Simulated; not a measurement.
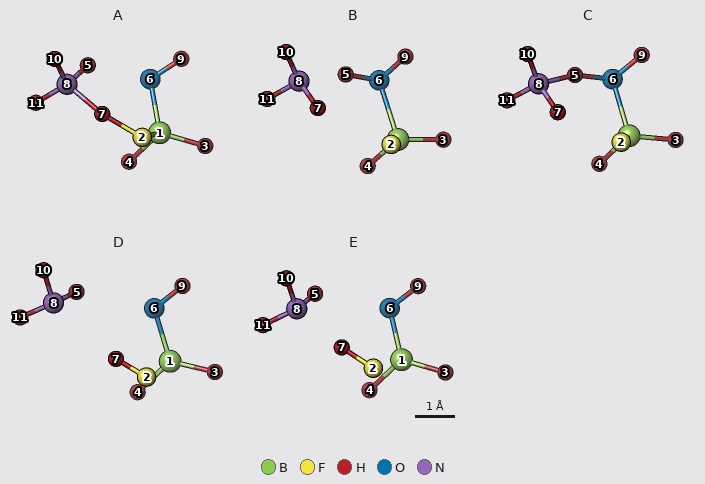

5 geometries from one relaxation of BNH₇OF, in shuffled order. A ball-and-stick model, seen from a free direction.

The run was meant to prepare an end point of a later path (reaction) calculation, from a guessed geometry; whether the relaxed structure still is that end point isn't judged here.

Computed with UKS B3LYP/def2-SVP. Set-up: collinear spin; force threshold 0.03 eV/Å; at most 50 steps.

Order the frames from highest to lowest energy.

Answer. D, E, A, C, B. They are steps 0, 5, 12, 18, 26, at +87.3 kJ/mol, +44.8 kJ/mol, +35.3 kJ/mol, +19.1 kJ/mol relative to the last. After 22 accepted moves (26 points after the start) the energy has fallen by 87.3 kJ/mol. The largest force component goes from 2.1 to 0.029 eV/Å. The line search rejected the trial steps at points 3, 11, 14, 23 of the run, counted from 0. The atom that moves furthest after the best rigid fit is H7 (1.07 Å). By element the largest moves are H 1.07 Å, F 0.77 Å, B 0.54 Å, O 0.32 Å, N 0.30 Å. Some distances before and after: B1–F2 2.706 → 1.411 Å, H7–N8 2.302 → 1.025 Å, F2–H7 0.917 → 2.166 Å, H5–O6 2.270 → 1.037 Å. New bonds form: B1–F2 (2.71 → 1.41 Å), H5–O6 (2.27 → 1.04 Å), H7–N8 (2.30 → 1.03 Å). Bonds break: F2–H7 (0.92 → 2.17 Å), H5–N8 (1.02 → 1.60 Å). Among the angles between lasting bonds that change: H3–B1–O6 119.5° → 103.5°, H4–B1–O6 115.9° → 103.7°, H3–B1–H4 124.4° → 117.4°. Cost: 82 s on 2 threads of Arm Neoverse V1 (shared host), peak memory 0.23 GiB.
